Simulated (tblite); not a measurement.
## C₇H₁₂BrCl: geometry relaxation

- system: C₇H₁₂BrCl, SMILES C[C@@](Cl)(Br)CC1CCC1
- method: GFN2-xTB geometry optimisation, gas phase (tblite 0.8.0)

It belongs to a series of runs on one base structure; here: H on C replaced by cBu.

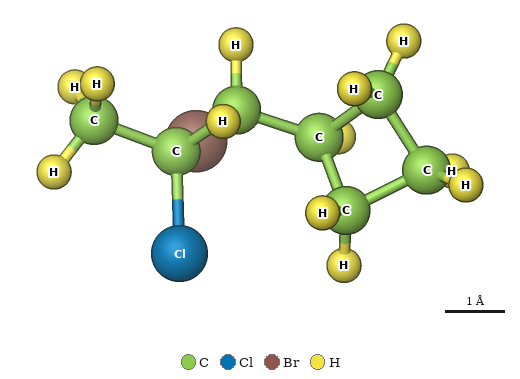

Figure 1. The input geometry (ball-and-stick view, seen at a tilt). Bond lengths as drawn: Br–C 1.92 Å, C–C 1.50 to 1.53 Å, C–Cl 1.78 Å and C–H 1.08 to 1.14 Å.

**Input**
```
{"job": {"kind": "relax", "xc": "GFN2-xTB", "basis": "xTB"}, "charge": 0, "multiplicity": 1}
C      3.060800    -0.040700     0.513900
C      1.771900     0.279600    -0.245000
Cl     1.442700     2.020100    -0.077100
Br     1.998200    -0.086900    -2.112600
C      0.612400    -0.468800     0.394100
C     -0.689100    -0.206700    -0.306000
C     -1.831700    -0.975200     0.357300
C     -2.691500     0.180500    -0.159800
C     -1.448500     1.024600     0.124600
H      3.586500     0.917600     0.724200
H      3.668900    -0.635400    -0.165600
H      2.807800    -0.587600     1.442100
H      0.777200    -1.577100     0.358300
H      0.512000    -0.163600     1.441600
H     -0.702500    -0.341900    -1.399700
H     -1.735300    -0.935400     1.489900
H     -2.043400    -1.959800    -0.045500
H     -2.817300     0.056900    -1.269600
H     -3.586700     0.415100     0.421700
H     -1.337800     1.903900    -0.537800
H     -1.363600     1.197800     1.205300
```

The first line tells a small driver script what to run in tblite; the rest is the geometry in Å.

Run on 1 CPU thread, shared host.

Launch command:
```bash
OMP_NUM_THREADS=1 python <driver script> task.json out
```

**What the program printed**
```
step      E/eV     max force
  0    -808.41534    2.090
  1    -808.62393    1.061
  2    -808.78246    0.707
  3    -808.85970    0.611
  4    -808.91643    0.560
  5    -808.96120    0.459
  6    -808.99466    0.407
  7    -809.01934    0.446
  8    -809.04024    0.405
  9    -809.05943    0.346
 10    -809.07797    0.377
 11    -809.09685    0.355
 12    -809.11412    0.349
 13    -809.12640    0.227
 14    -809.13435    0.183
 15    -809.14018    0.172
 16    -809.14529    0.194
 17    -809.15084    0.199
 18    -809.15726    0.199
 19    -809.16421    0.190
 20    -809.17077    0.177
 21    -809.17636    0.157
 22    -809.18196    0.192
 23    -809.18894    0.202
 24    -809.19660    0.190
 25    -809.20368    0.193
 26    -809.21026    0.204
 27    -809.21716    0.263
 28    -809.22513    0.281
 29    -809.23299    0.251
 30    -809.23901    0.226
 31    -809.24409    0.223
 32    -809.24944    0.209
 33    -809.25530    0.200
 34    -809.26197    0.242
 35    -809.26110    0.394
 36    -809.27472    0.336
 37    -809.28019    0.254
 38    -809.28993    0.183
 39    -809.29310    0.171
 40    -809.29668    0.140
 41    -809.30380    0.128
 42    -809.30621    0.147
 43    -809.30967    0.124
 44    -809.31127    0.083
 45    -809.31270    0.077
 46    -809.31398    0.081
 47    -809.31553    0.108
 48    -809.31711    0.117
 49    -809.31850    0.088
 50    -809.31956    0.074
 51    -809.32054    0.078
 52    -809.32165    0.084
 53    -809.32282    0.076
 54    -809.32378    0.057
 55    -809.32447    0.058
 56    -809.32514    0.056
 57    -809.32596    0.082
 58    -809.32673    0.076
 59    -809.32721    0.045
 60    -809.32743    0.044
 61    -809.32762    0.039
 62    -809.32786    0.041
 63    -809.32816    0.051
 64    -809.32844    0.043
 65    -809.32864    0.032
 66    -809.32881    0.031
 67    -809.32900    0.029
 68    -809.32921    0.040
 69    -809.32943    0.037
 70    -809.32965    0.032
 71    -809.32988    0.038
 72    -809.33017    0.040
 73    -809.33056    0.047
 74    -809.33105    0.048
 75    -809.33158    0.052
 76    -809.33212    0.058
 77    -809.33275    0.051
 78    -809.33349    0.066
 79    -809.33431    0.072
 80    -809.33501    0.052
 81    -809.33550    0.043
 82    -809.33583    0.047
 83    -809.33610    0.038
 84    -809.33637    0.033
 85    -809.33662    0.028
 86    -809.33682    0.032
 87    -809.33697    0.025
 88    -809.33708    0.023
 89    -809.33717    0.026
 90    -809.33728    0.023
 91    -809.33739    0.024
 92    -809.33750    0.023
 93    -809.33761    0.023
 94    -809.33772    0.022
 95    -809.33785    0.027
 96    -809.33800    0.028
 97    -809.33818    0.026
 98    -809.33842    0.036
 99    -809.33868    0.039
100    -809.33891    0.034
101    -809.33908    0.034
102    -809.33924    0.028
103    -809.33943    0.026
104    -809.33973    0.033
105    -809.33991    0.034
106    -809.34006    0.034
107    -809.34021    0.028
108    -809.34041    0.030
109    -809.34063    0.031
110    -809.34082    0.029
111    -809.34093    0.017
112    -809.34098    0.015
113    -809.34103    0.014
114    -809.34108    0.013
115    -809.34111    0.010
116    -809.34113    0.011
117    -809.34115    0.008
```

**Trajectory as extended XYZ (Å, eV, eV/Å), 10 of the 118 frames kept, from step=0 to step=117**
```
21
Properties=species:S:1:pos:R:3:forces:R:3 step=0 energy=-808.41534
C     3.0608   -0.0407    0.5139    0.1750   0.4710  -0.1330
C     1.7719    0.2796   -0.2450    0.1470  -0.0790   1.3450
Cl    1.4427    2.0201   -0.0771   -0.0930   0.5400  -0.0240
Br    1.9982   -0.0869   -2.1126   -0.1100  -0.2430  -0.6570
C     0.6124   -0.4688    0.3941    0.3850  -0.8710  -0.8230
C    -0.6891   -0.2067   -0.3060    0.3810  -0.5830   1.2070
C    -1.8317   -0.9752    0.3573   -0.4460  -0.4800  -0.1100
C    -2.6915    0.1805   -0.1598   -0.5140  -0.0540   0.4360
C    -1.4485    1.0246    0.1246   -0.6530   1.2610  -1.5340
H     3.5865    0.9176    0.7242   -0.1350  -0.8710   0.0980
H     3.6689   -0.6354   -0.1656    0.3010  -0.1630   0.5310
H     2.8078   -0.5876    1.4421    0.4790   0.4000  -0.5230
H     0.7772   -1.5771    0.3583    0.2450   0.7460   0.0430
H     0.5120   -0.1636    1.4416    0.1970  -0.0440  -0.1750
H    -0.7025   -0.3419   -1.3997    0.3290   0.0070   0.5440
H    -1.7353   -0.9354    1.4899   -0.2070  -0.4010  -1.4650
H    -2.0434   -1.9598   -0.0455   -0.0720  -0.2690   0.3730
H    -2.8173    0.0569   -1.2696   -0.4620   0.2980   1.2220
H    -3.5867    0.4151    0.4217   -0.1150  -0.0250  -0.5550
H    -1.3378    1.9039   -0.5378    0.0270  -0.0440   0.8050
H    -1.3636    1.1978    1.2053    0.1410   0.4030  -0.6040
21
Properties=species:S:1:pos:R:3:forces:R:3 step=13 energy=-809.12640
C     3.1511   -0.0233    0.5173   -0.0450   0.0500  -0.0120
C     1.8284    0.3153   -0.1669   -0.0390  -0.0370  -0.2210
Cl    1.5049    2.0641   -0.0688    0.0020   0.1490   0.1040
Br    1.9650   -0.1183   -2.1106    0.0880  -0.0110  -0.0050
C     0.6594   -0.4663    0.4157    0.0320  -0.0610   0.0200
C    -0.7003   -0.2295   -0.2294    0.0350  -0.0550   0.0090
C    -1.9180   -1.0132    0.2896    0.0060  -0.1110   0.0040
C    -2.7805    0.1863   -0.1095   -0.0230   0.0480   0.0480
C    -1.5198    1.0423    0.0398    0.0400   0.1310  -0.0910
H     3.7305    0.8740    0.7213   -0.0210   0.0310  -0.0250
H     3.7704   -0.6780   -0.0914   -0.0910  -0.0630  -0.0090
H     2.9401   -0.5221    1.4599    0.0940   0.0120   0.0770
H     0.9232   -1.5242    0.3102   -0.1350  -0.0400   0.0560
H     0.6215   -0.2256    1.4777   -0.1090   0.0100   0.1530
H    -0.6089   -0.3872   -1.3029   -0.0160   0.0010  -0.1240
H    -1.8811   -1.1168    1.3731    0.0120  -0.0460   0.0060
H    -2.1500   -1.9732   -0.1540    0.0480  -0.1570  -0.1330
H    -3.1006    0.1314   -1.1494    0.0530  -0.0460   0.0130
H    -3.6457    0.4244    0.4988   -0.0110   0.0340   0.1910
H    -1.4091    1.8844   -0.6340    0.0770   0.0700  -0.0850
H    -1.3896    1.3726    1.0678    0.0030   0.0910   0.0250
21
Properties=species:S:1:pos:R:3:forces:R:3 step=26 energy=-809.21026
C     3.1533   -0.0212    0.5374   -0.0160   0.0060  -0.0600
C     1.8177    0.2999   -0.1217   -0.0930   0.1360   0.1200
Cl    1.4893    2.0596    0.0418    0.0090   0.0060   0.0190
Br    1.9966   -0.0737   -2.0598   -0.0220  -0.0020  -0.0630
C     0.6370   -0.4729    0.4518   -0.1050   0.0320  -0.0380
C    -0.6910   -0.2328   -0.2527   -0.0680   0.0050  -0.1190
C    -1.9057   -1.0457    0.2241   -0.0260   0.0020  -0.0460
C    -2.7784    0.1958   -0.0306   -0.0140  -0.0100   0.0400
C    -1.5028    1.0563   -0.0320   -0.0250  -0.0500   0.0200
H     3.7743    0.8718    0.5637    0.0450  -0.0350   0.0580
H     3.6847   -0.7690   -0.0463    0.0010  -0.1360   0.1310
H     3.0107   -0.3922    1.5531   -0.0060   0.1080  -0.0860
H     0.8589   -1.5422    0.3770    0.0660   0.0180   0.0850
H     0.5274   -0.1989    1.5073    0.1210  -0.0680  -0.0590
H    -0.5689   -0.3879   -1.3243    0.0740  -0.0460  -0.0870
H    -1.8496   -1.3183    1.2776    0.0110   0.1020  -0.0100
H    -2.1312   -1.9413   -0.3516   -0.0570   0.0180  -0.0120
H    -3.2664    0.1628   -1.0040    0.1030   0.0070  -0.0090
H    -3.5357    0.4337    0.7127    0.0670  -0.0060   0.1010
H    -1.4141    1.8167   -0.8066   -0.0580  -0.0320   0.0270
H    -1.3150    1.5165    0.9376   -0.0070  -0.0560  -0.0110
21
Properties=species:S:1:pos:R:3:forces:R:3 step=39 energy=-809.29310
C     3.1165   -0.0178    0.5783   -0.1140   0.0360  -0.0210
C     1.7953    0.3507   -0.0676    0.0290  -0.0550  -0.1590
Cl    1.5076    2.0970    0.1957   -0.0330   0.0200  -0.0320
Br    2.0313    0.0690   -2.0314    0.0250   0.0430   0.0700
C     0.6085   -0.4617    0.4388    0.0310   0.0590  -0.0460
C    -0.6788   -0.2681   -0.3577    0.0010  -0.0080   0.0190
C    -1.8976   -1.0872    0.1107    0.0130   0.0240   0.0460
C    -2.7473    0.1907    0.0878   -0.0560   0.0040   0.0230
C    -1.4814    1.0291   -0.1278   -0.0140  -0.0300   0.0060
H     3.8718    0.7226    0.3262    0.0620  -0.0360  -0.0110
H     3.4456   -0.9900    0.2217    0.0200  -0.0760   0.0600
H     2.9988   -0.0453    1.6574    0.0370  -0.0040   0.1030
H     0.8796   -1.5245    0.4320    0.0120   0.0980  -0.0850
H     0.4450   -0.1640    1.4789   -0.0340  -0.0460   0.0000
H    -0.4729   -0.4407   -1.4150   -0.0680   0.0220   0.0040
H    -1.7716   -1.4880    1.1152    0.0070  -0.0190  -0.0060
H    -2.2300   -1.8890   -0.5477    0.0990   0.0520   0.0050
H    -3.4394    0.2402   -0.7484   -0.0100  -0.0390  -0.0290
H    -3.2900    0.3961    1.0048   -0.0840   0.0400   0.0630
H    -1.5199    1.7253   -0.9640    0.0710  -0.0430   0.0120
H    -1.1798    1.5725    0.7663    0.0080  -0.0420  -0.0240
21
Properties=species:S:1:pos:R:3:forces:R:3 step=52 energy=-809.32165
C     3.0903   -0.0187    0.6021    0.0400  -0.0350   0.0320
C     1.8053    0.3720   -0.1033    0.0540   0.0470   0.0190
Cl    1.5124    2.1222    0.1561   -0.0070  -0.0270   0.0020
Br    2.0788    0.1047   -2.0473    0.0220  -0.0300   0.0010
C     0.6202   -0.4529    0.3784    0.0250   0.0290   0.0020
C    -0.6871   -0.2599   -0.3759   -0.0160   0.0550  -0.0010
C    -1.8817   -1.0829    0.1409   -0.0170   0.0060  -0.0070
C    -2.7516    0.1826    0.0989   -0.0280   0.0110  -0.0200
C    -1.4871    1.0283   -0.1105   -0.0450   0.0040   0.0300
H     3.9181    0.6293    0.3168   -0.0690  -0.0090  -0.0470
H     3.3491   -1.0453    0.3459    0.0190   0.0070   0.0120
H     2.9578    0.0492    1.6817   -0.0130   0.0280  -0.0280
H     0.9088   -1.5060    0.3181   -0.0150  -0.0370  -0.0220
H     0.4652   -0.2036    1.4325   -0.0100  -0.0340   0.0010
H    -0.5362   -0.4264   -1.4444    0.0360   0.0190   0.0350
H    -1.7303   -1.4641    1.1496    0.0050   0.0160  -0.0140
H    -2.2016   -1.8991   -0.5021    0.0010  -0.0340   0.0160
H    -3.4235    0.1999   -0.7579    0.0280   0.0180   0.0330
H    -3.3221    0.4038    0.9985   -0.0040  -0.0290  -0.0080
H    -1.5190    1.7479   -0.9252    0.0110   0.0050   0.0060
H    -1.1746    1.5360    0.8012   -0.0160  -0.0090  -0.0410
21
Properties=species:S:1:pos:R:3:forces:R:3 step=65 energy=-809.32864
C     3.0941   -0.0181    0.6124   -0.0040   0.0130  -0.0020
C     1.8144    0.3614   -0.1070   -0.0050  -0.0090  -0.0010
Cl    1.5111    2.1106    0.1359   -0.0080  -0.0200  -0.0060
Br    2.1115    0.0713   -2.0461    0.0000  -0.0160  -0.0040
C     0.6245   -0.4638    0.3598   -0.0070   0.0110   0.0050
C    -0.6905   -0.2380   -0.3746    0.0010   0.0070   0.0000
C    -1.8751   -1.0738    0.1433    0.0080  -0.0050  -0.0060
C    -2.7613    0.1792    0.0937    0.0050  -0.0080   0.0090
C    -1.5029    1.0393   -0.0922   -0.0040   0.0150  -0.0040
H     3.9194    0.6091    0.2830    0.0210  -0.0080  -0.0110
H     3.3403   -1.0588    0.4080    0.0110   0.0050  -0.0070
H     2.9686    0.1095    1.6860   -0.0090   0.0170   0.0100
H     0.8949   -1.5201    0.2530   -0.0060   0.0250   0.0100
H     0.4818   -0.2561    1.4240    0.0020  -0.0030   0.0140
H    -0.5419   -0.3838   -1.4457   -0.0070  -0.0040  -0.0080
H    -1.7134   -1.4263    1.1608   -0.0090  -0.0240  -0.0120
H    -2.1790   -1.9121   -0.4790   -0.0120  -0.0020  -0.0010
H    -3.4193    0.1966   -0.7721    0.0140   0.0060  -0.0070
H    -3.3496    0.3804    0.9861   -0.0030   0.0050   0.0020
H    -1.5360    1.7679   -0.8986    0.0110   0.0130  -0.0090
H    -1.2005    1.5425    0.8233    0.0010  -0.0170   0.0270
21
Properties=species:S:1:pos:R:3:forces:R:3 step=78 energy=-809.33349
C     3.1040    0.0074    0.6082    0.0100  -0.0320   0.0370
C     1.8158    0.3387   -0.1200    0.0050  -0.0040   0.0080
Cl    1.4931    2.0911    0.0640    0.0030   0.0010  -0.0410
Br    2.1200   -0.0319   -2.0425   -0.0040   0.0120  -0.0460
C     0.6236   -0.4733    0.3651   -0.0090   0.0030   0.0160
C    -0.6918   -0.2291   -0.3636   -0.0050  -0.0120  -0.0130
C    -1.8818   -1.0766    0.1235   -0.0300   0.0240  -0.0060
C    -2.7654    0.1785    0.0836    0.0120   0.0640  -0.0130
C    -1.5017    1.0412   -0.0429    0.0510  -0.0140   0.0080
H     3.9288    0.6077    0.2261   -0.0410  -0.0100   0.0080
H     3.3523   -1.0452    0.4740   -0.0240   0.0200  -0.0060
H     2.9915    0.2100    1.6722   -0.0040   0.0040  -0.0010
H     0.8759   -1.5332    0.2591    0.0280   0.0050   0.0200
H     0.4857   -0.2592    1.4287    0.0310  -0.0080   0.0170
H    -0.5446   -0.3474   -1.4386   -0.0030   0.0210  -0.0010
H    -1.7313   -1.4528    1.1344   -0.0210  -0.0050  -0.0190
H    -2.1895   -1.8963   -0.5214    0.0410  -0.0270   0.0060
H    -3.3894    0.2188   -0.8075    0.0060   0.0020   0.0380
H    -3.3819    0.3677    0.9593   -0.0180  -0.0350  -0.0010
H    -1.5102    1.8095   -0.8131   -0.0130  -0.0030   0.0180
H    -1.2119    1.4914    0.9058   -0.0150  -0.0080  -0.0300
21
Properties=species:S:1:pos:R:3:forces:R:3 step=91 energy=-809.33739
C     3.1006    0.0242    0.6067   -0.0040   0.0040   0.0030
C     1.8161    0.3224   -0.1411   -0.0020  -0.0070   0.0060
Cl    1.4817    2.0784   -0.0355    0.0090  -0.0040  -0.0030
Br    2.1259   -0.1163   -2.0514    0.0030  -0.0110  -0.0130
C     0.6283   -0.4798    0.3708    0.0030  -0.0010   0.0030
C    -0.6902   -0.2223   -0.3467    0.0110   0.0070  -0.0050
C    -1.8883   -1.0774    0.1050    0.0240   0.0010  -0.0030
C    -2.7665    0.1820    0.0715   -0.0090  -0.0160   0.0100
C    -1.4959    1.0404    0.0077   -0.0090   0.0000  -0.0060
H     3.9258    0.6045    0.1975   -0.0110  -0.0080   0.0130
H     3.3436   -1.0341    0.5226   -0.0030   0.0060  -0.0010
H     2.9844    0.2793    1.6590   -0.0010  -0.0030  -0.0040
H     0.8766   -1.5412    0.2710    0.0030   0.0000  -0.0050
H     0.5112   -0.2604    1.4358    0.0010   0.0130   0.0080
H    -0.5439   -0.3051   -1.4248    0.0030   0.0030  -0.0130
H    -1.7593   -1.4642    1.1147    0.0030  -0.0030  -0.0070
H    -2.1734   -1.8952   -0.5537   -0.0040   0.0230   0.0050
H    -3.3607    0.2511   -0.8366   -0.0050  -0.0040  -0.0050
H    -3.4138    0.3411    0.9304   -0.0080   0.0000   0.0160
H    -1.4878    1.8416   -0.7278   -0.0020  -0.0010   0.0010
H    -1.2232    1.4481    0.9793   -0.0020   0.0000   0.0020
21
Properties=species:S:1:pos:R:3:forces:R:3 step=104 energy=-809.33973
C     3.0935    0.0330    0.6203    0.0020  -0.0090  -0.0020
C     1.8221    0.3053   -0.1559    0.0060   0.0000  -0.0110
Cl    1.4935    2.0642   -0.1340    0.0040   0.0130  -0.0010
Br    2.1477   -0.2217   -2.0418    0.0150  -0.0120  -0.0170
C     0.6251   -0.4676    0.3737   -0.0040  -0.0010   0.0050
C    -0.6857   -0.1975   -0.3520   -0.0110  -0.0020  -0.0090
C    -1.8768   -1.0805    0.0593   -0.0220   0.0070   0.0060
C    -2.7656    0.1714    0.1000    0.0020   0.0000   0.0020
C    -1.5055    1.0467    0.0355   -0.0080  -0.0110   0.0050
H     3.9343    0.5607    0.1766    0.0250   0.0210   0.0030
H     3.3101   -1.0337    0.6156    0.0080  -0.0160  -0.0070
H     2.9771    0.3666    1.6493   -0.0030   0.0030   0.0280
H     0.8558   -1.5342    0.2916    0.0010  -0.0080  -0.0050
H     0.5144   -0.2285    1.4351   -0.0170   0.0130   0.0040
H    -0.5237   -0.2436   -1.4301    0.0010   0.0010  -0.0130
H    -1.7411   -1.5308    1.0410    0.0040   0.0020   0.0030
H    -2.1656   -1.8540   -0.6481    0.0060  -0.0170  -0.0030
H    -3.3897    0.2672   -0.7860    0.0020   0.0110   0.0160
H    -3.3861    0.2905    0.9852   -0.0060  -0.0020   0.0010
H    -1.5170    1.8567   -0.6899   -0.0080   0.0070   0.0050
H    -1.2258    1.4467    1.0087    0.0010  -0.0030  -0.0090
21
Properties=species:S:1:pos:R:3:forces:R:3 step=117 energy=-809.34115
C     3.0925    0.0276    0.6287   -0.0050   0.0060   0.0020
C     1.8298    0.3011   -0.1631   -0.0020  -0.0010   0.0030
Cl    1.5140    2.0630   -0.1683   -0.0010  -0.0040  -0.0020
Br    2.1689   -0.2572   -2.0388    0.0000   0.0000   0.0000
C     0.6211   -0.4539    0.3684    0.0000  -0.0030  -0.0010
C    -0.6876   -0.1867   -0.3643    0.0000  -0.0040   0.0010
C    -1.8714   -1.0809    0.0471    0.0010  -0.0010  -0.0020
C    -2.7665    0.1648    0.1169   -0.0020   0.0000  -0.0010
C    -1.5144    1.0497    0.0348    0.0010  -0.0020  -0.0020
H     3.9370    0.5680    0.2055   -0.0010  -0.0030   0.0010
H     3.3161   -1.0380    0.6133    0.0060   0.0030  -0.0030
H     2.9588    0.3466    1.6611   -0.0030   0.0010   0.0020
H     0.8446   -1.5234    0.3041    0.0010   0.0000  -0.0030
H     0.5034   -0.1965    1.4251    0.0030  -0.0020  -0.0010
H    -0.5222   -0.2262   -1.4424    0.0000   0.0010   0.0020
H    -1.7219   -1.5450    1.0205    0.0010   0.0030  -0.0020
H    -2.1621   -1.8472   -0.6679   -0.0010   0.0020   0.0000
H    -3.4101    0.2679   -0.7536   -0.0060  -0.0010  -0.0010
H    -3.3699    0.2695    1.0157    0.0020   0.0050   0.0040
H    -1.5459    1.8592   -0.6907    0.0050   0.0000   0.0020
H    -1.2232    1.4547    1.0023    0.0020   0.0000   0.0000
```

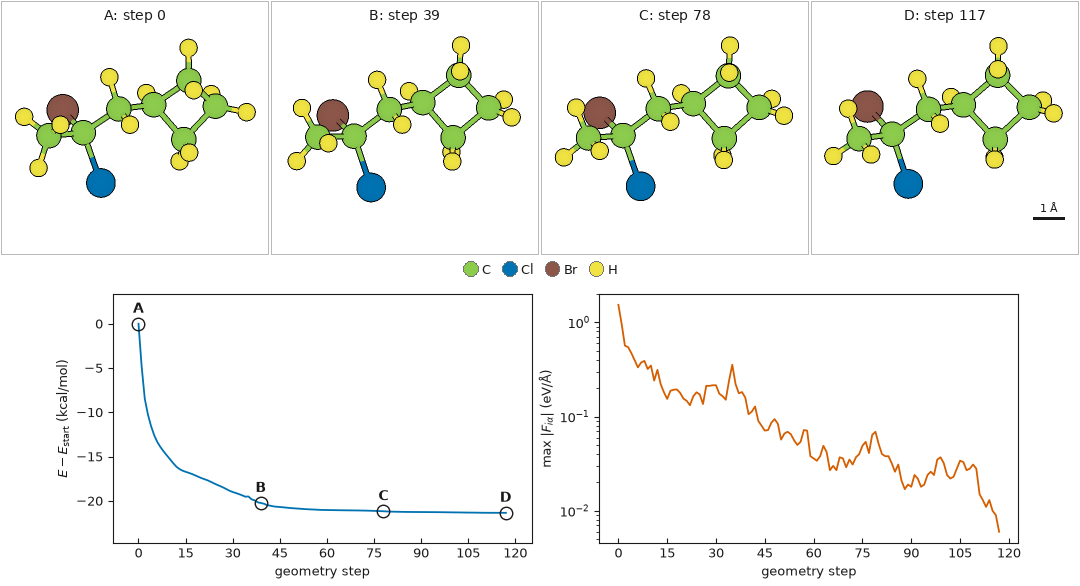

Figure 2. Frames of the relaxation (ball-and-stick view, seen at a tilt) above the curves, on which the letters mark them (steps are counted from 0).

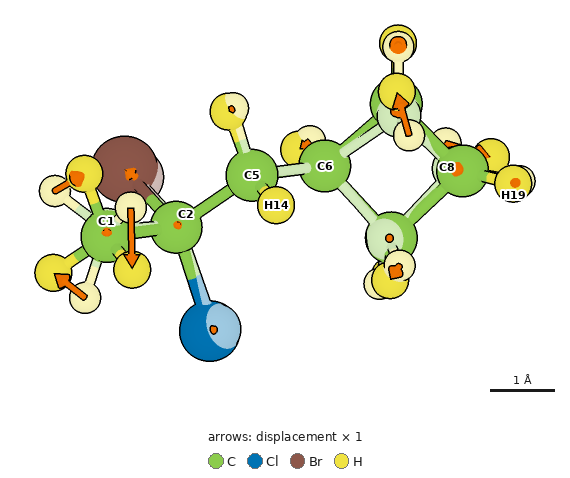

Figure 3. Start (faint) and end (solid) with the displacements as orange arrows, at true length (ball-and-stick view, seen at a tilt). The two geometries are laid on each other by the best rigid fit. Over 117 geometry steps the energy falls by 21.3 kcal/mol. The largest force component goes from 1.5 to 0.006 eV/Å. H12 moves most after the best rigid fit: 0.97 Å. By element the largest moves are H 0.97 Å, C 0.33 Å, Br 0.26 Å, Cl 0.13 Å. Distances before and after: C2–Br4 1.917 → 1.986 Å, C7–H16 1.137 → 1.089 Å, C6–C9 1.509 → 1.540 Å, C5–H13 1.121 → 1.094 Å. Among the angles that change: H20–C9–H21 117.1° → 108.9°, C5–C6–H15 116.9° → 109.8°, H16–C7–H17 114.7° → 108.9°. (Atoms are counted from 1 in the order of the input.)

**Summary**

```json
{"quantity": "outcome", "value": "converged"}
{"quantity": "total energy", "value": "−809.3411 eV"}
{"quantity": "wall time", "value": "11 s (CPU time 4.2 s; the host was busy)"}
{"quantity": "peak memory", "value": "0.18 GiB"}
```

Hardware used: one thread of Intel Xeon at 2.5 GHz. The machine was shared with other jobs.
